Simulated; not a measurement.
System: Am¹⁵⁺ (Z = 95, 80 electrons), configuration [Xe] 4f14 5d10 6s2. Level of theory: scalar-relativistic Kohn-Sham, LB94 model potential, spin-unpolarised, spherical densities, finite nucleus. Computed with the in-house radial solver.

```
Z 95
configuration [Hg] 6p0 7s0 5f0 6d0
relativity scalar-relativistic
functional lda,pw
spin unpolarised
nucleus finite rms 5.9048 fm
c 137.035999084
```

Launched within a batch that task.json describes:
```bash
python run_ks.py task.json out
```

Wanted: the number of electrons inside radius r (solid) and the radial density 4πr²ρ (dashed).

The count levels off at 80 electrons. Half of them lie within 0.279 bohr, 90 % within 0.819 bohr and 99 % within 1.38 bohr. The radial density has minima at 0.0164, 0.0714 and 0.199 bohr, where the count stands at 1.8, 10.8 and 30.2; these part the shells that the density resolves.

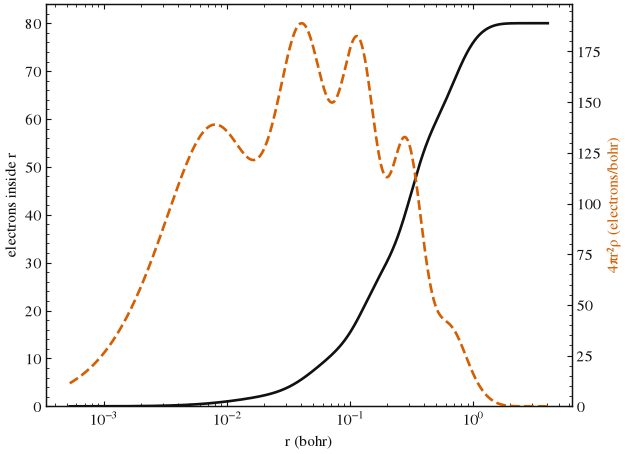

Timing: the run behind this took 11 s of wall time on one thread (processor not recorded).
